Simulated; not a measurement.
```xyz
9
charge 0, multiplicity 1
C     0.5045    1.8956   -2.3237
Si    0.0687    0.7377   -1.2756
B     0.1955    0.0786    0.5909
C    -0.4565   -1.2243    1.1103
H     0.5690    2.4258   -3.2576
H     0.8579    0.7800    1.2959
H     0.3616   -1.9118    1.3728
H    -1.1283   -1.7428    0.4276
H    -0.9723   -1.0387    2.0594
```

What structure does this define?

The molecule is C₂H₅BSi. Its SMILES string is `C#[Si]BC`. It has no ring. Among its groups: B–H bond. Coordination: 1 C bent; 1 Si bent; 1 B trigonal planar; 1 C tetrahedral.

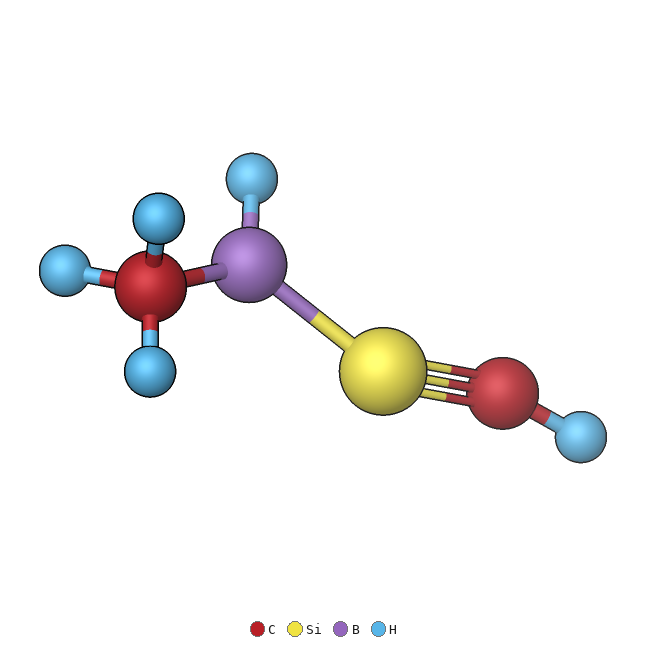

Simulated data, not a measurement (program: the program).

The wB97M-V/def2-TZVPP run behind this (9 atoms in its input) needed 17 s of wall time on 2 threads of Arm Neoverse N1. The host was shared, and the program was a development build.
